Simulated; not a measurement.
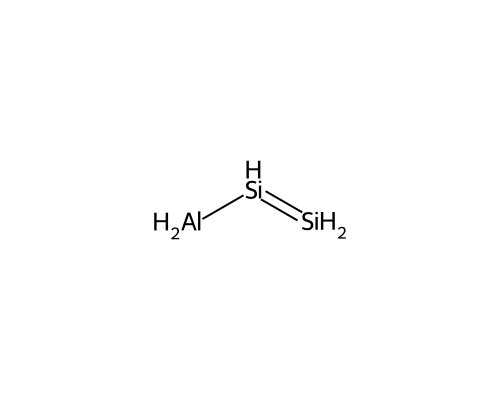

Simulated data, not a measurement (program: the program).

A structural formula.

Q: Write the SMILES.

A: [AlH2][SiH]=[SiH2]

Q: What is the molecular formula?

A: AlH5Si2.

Q: An optimisation with PBE0-D4/def2-TZVP gave a structure of which point group?

A: C1.

Time and hardware: the PBE0-D4/def2-TZVP relaxation behind this (8 atoms in its input) took 39 s of wall time on 2 threads of Arm Neoverse V2. The host was shared, and the program was a development build.
